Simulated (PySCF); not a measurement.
C₂H₅BO₃, SMILES `C#C.OB(O)O`.

Level of theory: PBE0/def2-SVP (PySCF), at a geometry from GFN2-xTB.

The calculation's input:

```python
import numpy as np
from pyscf import gto, scf, dft
from pyscf.scf import atom_ks, atom_hf
from scipy.linalg import block_diag
from pyscf.dispersion import dftd3

def solve(mol, dm0=None, hcore=None):
    mf = (dft.UKS if mol.spin else dft.RKS)(mol, xc='pbe0')
    mf.grids.level = 3
    mf = mf.density_fit(auxbasis='def2-universal-jkfit')
    mf.conv_tol, mf.max_cycle = 1e-8, 80
    if hcore is not None:
        mf.get_hcore = lambda *args: hcore
    mf.kernel(dm0)
    if not mf.converged:
        mf = mf.newton().run(mf.mo_coeff, mf.mo_occ, max_cycle=30)
    assert mf.converged, 'SCF not converged'
    return mf

mol = gto.M(atom='''
C     -3.77204    -0.03319     0.01113
C     -2.57964     0.03629    -0.00174
H     -4.82061    -0.09279     0.02259
H     -1.52939     0.09536    -0.01325
O      0.66714    -1.16440    -0.01364
B      1.35451     0.00644    -0.00270
O      0.62866     1.14599    -0.01315
O      2.72041     0.10422     0.01840
H      1.17588    -1.97242    -0.00609
H      1.15943     1.94100    -0.00491
H      3.22257    -0.70848     0.02586
''', basis='def2-svp', charge=0, spin=0, verbose=4)
mol_a = gto.M(atom='''
C     -3.77204    -0.03319     0.01113
C     -2.57964     0.03629    -0.00174
H     -4.82061    -0.09279     0.02259
H     -1.52939     0.09536    -0.01325
ghost-O      0.66714    -1.16440    -0.01364
ghost-B      1.35451     0.00644    -0.00270
ghost-O      0.62866     1.14599    -0.01315
ghost-O      2.72041     0.10422     0.01840
ghost-H      1.17588    -1.97242    -0.00609
ghost-H      1.15943     1.94100    -0.00491
ghost-H      3.22257    -0.70848     0.02586
''', basis='def2-svp', charge=0, spin=0, verbose=4)
mol_b = gto.M(atom='''
ghost-C     -3.77204    -0.03319     0.01113
ghost-C     -2.57964     0.03629    -0.00174
ghost-H     -4.82061    -0.09279     0.02259
ghost-H     -1.52939     0.09536    -0.01325
O      0.66714    -1.16440    -0.01364
B      1.35451     0.00644    -0.00270
O      0.62866     1.14599    -0.01315
O      2.72041     0.10422     0.01840
H      1.17588    -1.97242    -0.00609
H      1.15943     1.94100    -0.00491
H      3.22257    -0.70848     0.02586
''', basis='def2-svp', charge=0, spin=0, verbose=4)
ab, a, b = solve(mol), solve(mol_a), solve(mol_b)
e_int = ab.e_tot - a.e_tot - b.e_tot
print('counterpoise-corrected interaction energy / kcal/mol', e_int * 627.5095)
def disp(atoms, charge):
    m = gto.M(atom=atoms, charge=charge, basis='sto-3g', spin=None, unit='Bohr', verbose=0)
    return dftd3.DFTD3Dispersion(m, xc='pbe0', version='d3bj').get_dispersion()['energy']
e_disp = disp(mol._atom, mol.charge) - disp(mol._atom[:4], mol_a.charge) - disp(mol._atom[4:], mol_b.charge)
print('D3(BJ) part / kcal/mol', e_disp * 627.5095)
# spherically averaged free atoms, for the promolecule
atm = atom_ks.get_atm_nrks(mol, xc='pbe0')
pro = block_diag(*[(atm[a[0]][2] * atm[a[0]][3]) @ atm[a[0]][2].T for a in mol._atom])
np.savez('result.npz', e_int=e_int, e_disp=e_disp, dm_a=a.make_rdm1(), dm_b=b.make_rdm1(), c=ab.mo_coeff, occ=ab.mo_occ, eps=ab.mo_energy, pro=pro, d=[f.dip_moment(verbose=0) for f in (ab, a, b)])
```

Run with:

```sh
OMP_NUM_THREADS=1 python input.py
```

The run took 26 s on 1 thread of Arm Neoverse V2 (shared host), peak memory 0.51 GiB.

Partitions, critical points and surface values were worked out afterwards from this run's density.

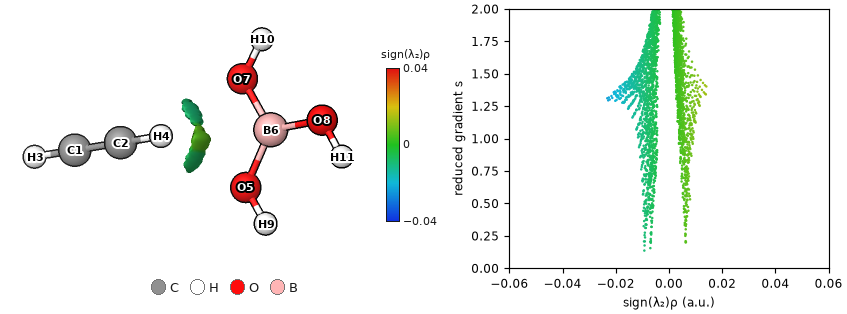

Non-covalent interaction surfaces between the fragments (reduced density gradient s = 0.5, coloured by sign(λ₂)ρ in a.u.; trimmed to the region between the fragments where ρ is under 0.06 a.u.). Fragment A: H2C2 (atoms 1–4); fragment B: BH3O3. The plot gives s against sign(λ₂)ρ for grid points between the fragments.

> Interpret the surfaces between the fragments.

Bond critical points between the fragments: H4···O7, weak C–H hydrogen bond, 2.40 Å, ρ = 0.009 a.u.; H4···O5, weak C–H hydrogen bond, 2.53 Å, ρ = 0.007 a.u. All are weak and appear green, as weak hydrogen bonds do. Several contacts close a ring, whose ring point adds a part with positive λ₂ between them. The pose is a local one from a semi-empirical search, not shown to be the most stable.

> How strongly are they bound?

The counterpoise-corrected interaction energy of the frozen fragments is −2.5 kcal/mol without dispersion correction and −3.2 kcal/mol with D3(BJ). The pair geometry is semi-empirical, not a minimum at this level.
